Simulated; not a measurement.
# Run report: SnSe2, single-point calculation

- system: SnSe2 (Fm-3m, 3 atoms in the cell)
- method: DFT, LDA, plane waves, PAW, no spin polarisation

The structure was built on a prototype by a generator. The geometry comes from this level: r2SCAN. It belongs to a series of runs on one base structure; here: drawn settings.

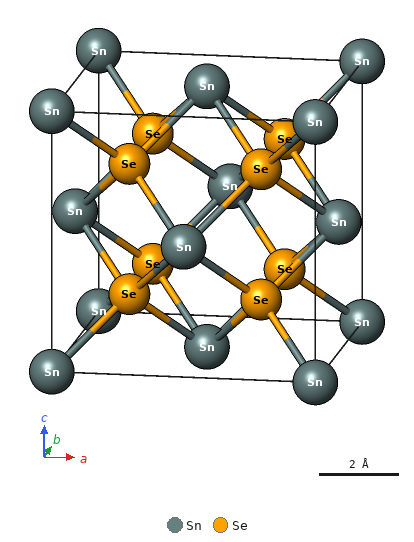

Fig. 1: The structure (ball-and-stick view of the cell 4 times as large as that of the calculation, set on its symmetry axes, seen slightly off an axis). An atom can appear more than once, as a periodic image. Near neighbours in the periodic cell (some may lie outside the picture): Sn has 8 Se at 2.95 Å; Se has 4 Sn at 2.95 Å.

**Key numbers**

- outcome: converged
- space group (tolerance 0.01 Å): Fm-3m (225)
- electrons treated: 46
- free energy: −16645.7118 eV
- Fermi energy: 8.003 eV
- band gap: none (metallic)
- hardware: 4 threads of Arm Neoverse V2, 24 GiB of memory available, shared host
- wall time: 7.8 s (CPU time 27 s)
- peak memory: 0.62 GiB

**Notes**

Settings chosen away from the usual ones: drawn settings. The program warns: the optical spectrum is taken on partly filled bands.

**Input**
```yaml
crystal:
  lattice:
    - [0.0, 3.4068553756, 3.4068553756]
    - [3.4068553756, 0.0, 3.4068553756]
    - [3.4068553756, 3.4068553756, 0.0]
  atoms:
    - { symbol: Sn, position: [0.0, 0.0, 0.0] }
    - { symbol: Se, position: [0.25, 0.25, 0.25] }
    - { symbol: Se, position: [0.75, 0.75, 0.75] }
kpoints:
  mp_grid: { grid: [4, 4, 4] }
hamiltonian:
  xc: lda
scf:
  occupations: { method: fermi_dirac, width: 0.02 }
output:
  optics:
    e_range: [0, 20]
    de: 0.1
    sigma: 0.05
    scissors: 0
    scheme: fermi_dirac
    drude_damping: 0.02
    bands: scf
```

Launch command:
```bash
dft run input.yaml --threads 4 --pin off --max-ram 3686MiB --backend cpu --events-out ev --progress --plain --runs-dir out
```

**The program's output**
```
Engine: dft, aarch64-unknown-linux-gnu
Pseudopotentials: kind: paw
Pseudopotential: Sn, paw, valence charge 14, recommended cutoff 420 eV (normal), Sn.paw
Pseudopotential: Se, paw, valence charge 16, recommended cutoff 420 eV (normal), Se.paw
Functional definition: SPW92
  exchange = slater_x
  correlation = pw_c
Crystal: 3 atoms, lattice volume = 79.084 Å³
Basis set: ecut = 420 eV, 1471 PW (Γ)
Bands: 28, of which v1, the nominal top of the filled ones, is band 23 counted from 1 (22 counted from 0)
Symmetry: 48 space group operations
Space group: Fm-3m (ITA 225), of the structure as read, at distance tolerance 4.3e-5 Å
k-points: 8 of 64
Non-local potential: Sn, projectors of the file, l = 0: 2, l = 1: 2, l = 2: 2, l = 3: 2
Non-local potential: Se, projectors of the file, l = 0: 2, l = 1: 2, l = 2: 3, l = 3: 1
PAW form: soft (Blöchl's): semilocal exchange-correlation on the pseudo side does not see the compensation charge
PAW frozen core: Sn, regenerated for the run's functional, and the local potential with it (the file was generated under x = pbe(κ = 0.804, μ = 0.2195149727645171), c = pbe(β = 0.06672455060314922))
PAW frozen core: Se, regenerated for the run's functional, and the local potential with it (the file was generated under x = pbe(κ = 0.804, μ = 0.2195149727645171), c = pbe(β = 0.06672455060314922))
PAW one-centre angular grid: Sn, 590 points (default); XC on 64 Gauss nodes
PAW one-centre angular grid: Se, 590 points (default); XC on 64 Gauss nodes
Initial density: superposition of atomic densities (neutral atoms: chi_scale 0, normalization atom), corrected by the library's trained network
Initial wavefunctions: pseudopotential atomic-orbital guess
Functional: x = slater, c = lda
SCF iter   1: F=—  HF=-16645.718228 eV  |F-HF|=—  |Δ(HF+E_count)|=         —  Δρ=5.93e-3  dr2=1.39e-2  ethr=1.77e-3  ⟨swp⟩=6.5  Hψ=959  notcnv=0
preconditioner: auto → LDOS  [insulator: Δε(μ)=0.085 eV  Ē_g=15.184 eV  σ=0.020 eV  W_gap=0.66  n_scr=14 (ndim 8)  ℏωp=21.3 eV  f_vac=0.088  D(μ)=8.56/eV (n_scr^D=112)  ε∞_Penn≈3.0  β→1.0]
SCF iter   2: F=—  HF=-16645.715900 eV  |F-HF|=—  |Δ(HF+E_count)|=   2.33e-3  Δρ=2.23e-3  dr2=8.94e-3  ethr=3.02e-5  ⟨swp⟩=2.6  Hψ=441  notcnv=0  defer=2
SCF iter   3: F=—  HF=-16645.713070 eV  |F-HF|=—  |Δ(HF+E_count)|=   2.83e-3  Δρ=1.75e-3  dr2=3.92e-3  ethr=1.94e-5  ⟨swp⟩=2.0  Hψ=364  notcnv=0  defer=2
SCF iter   4: F=—  HF=-16645.712545 eV  |F-HF|=—  |Δ(HF+E_count)|=   5.25e-4  Δρ=8.93e-4  dr2=1.65e-3  ethr=8.52e-6  ⟨swp⟩=2.8  Hψ=384  notcnv=0  defer=2
SCF iter   5: F=—  HF=-16645.711866 eV  |F-HF|=—  |Δ(HF+E_count)|=   6.79e-4  Δρ=2.30e-4  dr2=1.01e-4  ethr=3.59e-6  ⟨swp⟩=2.8  Hψ=438  notcnv=0  defer=2
SCF iter   6: F=—  HF=-16645.711813 eV  |F-HF|=—  |Δ(HF+E_count)|=   5.24e-5  Δρ=1.21e-4  dr2=2.45e-5  ethr=2.19e-7  ⟨swp⟩=2.0  Hψ=405  notcnv=0  defer=2
SCF iter   7: F=—  HF=-16645.711811 eV  |F-HF|=—  |Δ(HF+E_count)|=   2.07e-6  Δρ=3.96e-5  dr2=2.70e-6  ethr=5.33e-8  ⟨swp⟩=2.0  Hψ=266  notcnv=0  defer=2
SCF iter   8: F=—  HF=-16645.711810 eV  |F-HF|=—  |Δ(HF+E_count)|=   1.38e-6  Δρ=6.29e-6  dr2=5.35e-8  ethr=5.86e-9  ⟨swp⟩=2.6  Hψ=359  notcnv=0  defer=2
SCF iter   9: F=—  HF=-16645.711810 eV  |F-HF|=—  |Δ(HF+E_count)|=   3.40e-8  Δρ=1.09e-6  dr2=6.88e-10  ethr=1.16e-10  ⟨swp⟩=2.0  Hψ=345  notcnv=0  defer=2
SCF iter  10: F=—  HF=-16645.711810 eV  |F-HF|=—  |Δ(HF+E_count)|=  9.02e-10  Δρ=2.26e-7  dr2=2.74e-11  ethr=1.50e-12  ⟨swp⟩=2.6  Hψ=328  notcnv=0  defer=2
SCF iter  11: F=-16645.711810 eV  HF=-16645.711810 eV  |F-HF|=0.00e0  |Δ(HF+E_count)|=  2.55e-11  Δρ=2.80e-8  dr2=5.26e-13  ethr=1.00e-12  ⟨swp⟩=3.8  Hψ=575  notcnv=0
SCF 1 converged in 11 iterations: F = -16645.711810 eV  dr2 = 5.26e-13
  greatest PAW one-centre occupation: 1.000 electrons in one spin orbital (limit 2), on the Se atom at site 2 (counted from 0), in its partial waves of l = 2
```

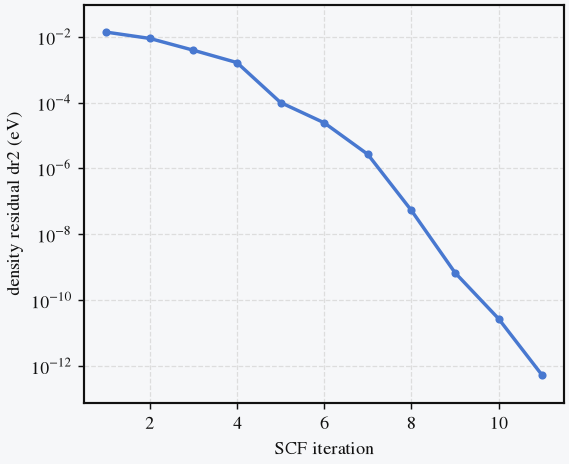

Fig. 2: Convergence of the self-consistent field: density residual dr2 against the SCF iteration. The residual falls at every step.

```
Optics k sum: 0 of 8 k-points
Optics k sum: 1 of 8 k-points
Optics k sum: 2 of 8 k-points
Optics k sum: 3 of 8 k-points
Optics k sum: 4 of 8 k-points
Optics k sum: 5 of 8 k-points
Optics k sum: 6 of 8 k-points
Optics k sum: 7 of 8 k-points
Optics k sum: 8 of 8 k-points
Optics k sum: 0 of 8 k-points
Optics k sum: 1 of 8 k-points
Optics k sum: 2 of 8 k-points
Optics k sum: 3 of 8 k-points
Optics k sum: 4 of 8 k-points
Optics k sum: 5 of 8 k-points
Optics k sum: 6 of 8 k-points
Optics k sum: 7 of 8 k-points
Optics k sum: 8 of 8 k-points
Optics k sum: 0 of 8 k-points
Optics k sum: 1 of 8 k-points
Optics k sum: 2 of 8 k-points
Optics k sum: 3 of 8 k-points
Optics k sum: 4 of 8 k-points
Optics k sum: 5 of 8 k-points
Optics k sum: 6 of 8 k-points
Optics k sum: 7 of 8 k-points
Optics k sum: 8 of 8 k-points
Optics k sum: 0 of 8 k-points
Optics k sum: 1 of 8 k-points
Optics k sum: 2 of 8 k-points
Optics k sum: 3 of 8 k-points
Optics k sum: 4 of 8 k-points
Optics k sum: 5 of 8 k-points
Optics k sum: 6 of 8 k-points
Optics k sum: 7 of 8 k-points
Optics k sum: 8 of 8 k-points
Optics k sum: 0 of 8 k-points
Optics k sum: 1 of 8 k-points
Optics k sum: 2 of 8 k-points
Optics k sum: 3 of 8 k-points
Optics k sum: 4 of 8 k-points
Optics k sum: 5 of 8 k-points
Optics k sum: 6 of 8 k-points
Optics k sum: 7 of 8 k-points
Optics k sum: 8 of 8 k-points
Optics k sum: 0 of 8 k-points
Optics k sum: 1 of 8 k-points
Optics k sum: 2 of 8 k-points
Optics k sum: 3 of 8 k-points
Optics k sum: 4 of 8 k-points
Optics k sum: 5 of 8 k-points
Optics k sum: 6 of 8 k-points
Optics k sum: 7 of 8 k-points
Optics k sum: 8 of 8 k-points
SCF converged after 11 iterations
Free energy (F): -16645.711810 eV
Harris-Foulkes:  -16645.711810 eV  (|F-HF|=0.00e0)
Internal energy: -16645.700781 eV  (E = F + TS)
E sigma→0 (E₀):  -16645.706296 eV
Entropy (-TS):   -0.011028 eV (-3.676 meV/atom)
Fermi energy:    8.003252 eV
--- Per-component energies (eV) ---
  E_band       = -882.079870
  E_kinetic    = 423.389799
  E_local      = -5834.189906  (includes V_loc(G=0)·N_el)
  E_nonlocal   = -1205.330077
  E_hartree    = 2977.940532
  E_xc         = -585.229436
  E_vxc        = -294.179553  (∫ρ·V_xc dr)
  E_paw        = -7648.300329  (= ΣΔE_a)
  E_vpaw       = 72.350012  (= ΣTr[D̂ρ^β])
  E_aug_tail   = -0.001226  (compensation charges beyond the density's cutoff)
  E_ewald      = -4778.839763
  E_core_change = 4.859623  (= ΣΔE_core)
  E_smearing   = -0.011028  (= −TS)
  E_closure    = 0.000000  (closes the sum)
  Σ components = -16645.711810   (vs F -16645.711810, Δ=0.00e0)
--- Band table (eV; the first three rows and the last of 8) ---
  k-point 0: bands = ["-39.6170", "-39.6170", "-39.6170", "-39.6165", "-39.6165", "-39.6159", "-39.6159", "-39.6159", "-39.6126", "-39.6126", "-13.1484", "-13.1484", "-13.1484", "-13.1269", "-13.1269", "-6.0199", "-3.3400", "3.9057", "5.2454", "5.2454", "5.2454", "6.6152", "6.6152", "6.6152", "10.0323", "10.0323", "10.0323", "14.0604"]
  k-point 1: bands = ["-39.6169", "-39.6169", "-39.6169", "-39.6161", "-39.6161", "-39.6161", "-39.6159", "-39.6159", "-39.6132", "-39.6132", "-13.1518", "-13.1464", "-13.1464", "-13.1267", "-13.1267", "-5.6339", "-3.6781", "2.3390", "5.0331", "5.0331", "5.0823", "6.3568", "6.3568", "8.4438", "10.7864", "10.7864", "10.9908", "15.4009"]
  k-point 2: bands = ["-39.6165", "-39.6165", "-39.6165", "-39.6165", "-39.6165", "-39.6164", "-39.6146", "-39.6146", "-39.6146", "-39.6146", "-13.1554", "-13.1446", "-13.1446", "-13.1263", "-13.1263", "-4.6888", "-4.5982", "1.4103", "4.9040", "4.9040", "5.1137", "6.0253", "6.0253", "9.1136", "12.0938", "12.0938", "13.5538", "14.5999"]
  k-point 7: bands = ["-39.6168", "-39.6168", "-39.6165", "-39.6165", "-39.6162", "-39.6161", "-39.6157", "-39.6157", "-39.6135", "-39.6135", "-13.1513", "-13.1513", "-13.1402", "-13.1280", "-13.1257", "-4.4524", "-4.4524", "0.1441", "3.0947", "5.2578", "5.2578", "7.7587", "8.4843", "8.5303", "11.4089", "12.5311", "12.5311", "15.4912"]
```

**File optics_head.txt**
```
# E[eV]	eps2_interband_xx	eps2_interband_yy	eps2_interband_zz	eps2_interband_xy	eps2_interband_xz	eps2_interband_yz	eps1_interband_xx	eps1_interband_yy	eps1_interband_zz	eps1_interband_xy	eps1_interband_xz	eps1_interband_yz	eps2_xx	eps2_yy	eps2_zz	eps2_xy	eps2_xz	eps2_yz	eps1_xx	eps1_yy	eps1_zz	eps1
# format = dft-optics/6
# intraband_term = drude
# n_periodic_directions = 3
# eps1_interband_at_0(xx yy zz xy xz yz) = 502.065433 502.065433 502.065433 0.000000 -0.000000 -0.000000
# k_sum = mesh_cells
# eps2_relative_error = 0.0068
# drude_weight_relative_error = 0.0048
# eps1_interband_at_0_relative_error = 0.0061
# f_sum_interband_n_eff(xx yy zz) = 10.042677 10.042677 10.042677
# f_sum_interband_n_eff_momentum_only(xx yy zz) = 9.477570 9.477570 9.477570
# fermi_ev = 8.039863
# fermi_mp_grid = 4 4 4
# fermi_mp_shift = 0 0 0
# occupation_method = fermi_dirac
# smearing_width_ev = 2e-2
# drude_damping_ev = 2e-2
# drude_plasma_energy_squared_ev2(xx yy zz xy xz yz) = 30.148755 30.148755 30.148755 -0.000000 0.000000 -0.000000
# drude_plasma_energy_ev(xx yy zz) = 5.490788 5.490788 5.490788
# f_sum_intraband_n_eff(xx yy zz) = 1.729203 1.729203 1.729203
# unresolved_interband_energy_squared_ev2(xx yy zz xy xz yz) = 0.000000 0.000000 0.000000 0.000000 0.000000 0.000000
# f_sum_unresolved_interband_n_eff(xx yy zz) = 0.000000 0.000000 0.000000
# f_sum_n_eff(xx yy zz) = 11.771879 11.771879 11.771879 of n_electrons = 46.000000
# loss_f_sum_n_eff(xx yy zz) = 11.766836 11.766836 11.766836
# perfect_screening_sum(xx yy zz) = 0.999999 0.999999 0.999999
# perfect_screening_sum_on_rows(xx yy zz) = 0.995198 0.995198 0.995198
# perfect_screening_limit(xx yy zz) = 1.000000 1.000000 1.000000
# the maxima of the summed bands' own loss function (the loss_summed_bands columns) are measured between the rows too: peak_sampling_summed_bands says what part of their heights the rows count for, and missed_extrema_summed_bands lists those of which they count for under four fifths, the half width
# peak_sampling_summed_bands_xx(least_part_sampled least_sampled_at_ev n_extrema n_missed) = 5.403469e-1 1.842949081248008 15 1
# missed_extrema_summed_bands_xx_0(kind at_ev height curvature_half_width_ev lorentzian_area_ev part_sampled) = finite 1.842949081248008 6.067602e-1 4.702194e-2 8.963291e-2 5.403469e-1
# peak_sampling_summed_bands_yy(least_part_sampled least_sampled_at_ev n_extrema n_missed) = 5.403469e-1 1.8429490812480094 15 1
# missed_extrema_summed_bands_yy_0(kind at_ev height curvature_half_width_ev lorentzian_area_ev part_sampled) = finite 1.8429490812480094 6.067602e-1 4.702194e-2 8.963291e-2 5.403469e-1
# peak_sampling_summed_bands_zz(least_part_sampled least_sampled_at_ev n_extrema n_missed) = 5.403469e-1 1.8429490812480094 15 1
# missed_extrema_summed_bands_zz_0(kind at_ev height curvature_half_width_ev lorentzian_area_ev part_sampled) = finite 1.8429490812480094 6.067602e-1 4.702194e-2 8.963291e-2 5.403469e-1
# n_bands = 28
# the loss_summed_bands columns' heights are not shown to be converged in n_bands (the SCF's count)
# valid_up_to_ev = 5.156264
# loss_band_truncation_warned_of = loss_summed_bands_xx loss_summed_bands_yy loss_summed_bands_zz
# evaluated_top_ev = 56.400000
# all_electron_strengths = true
```
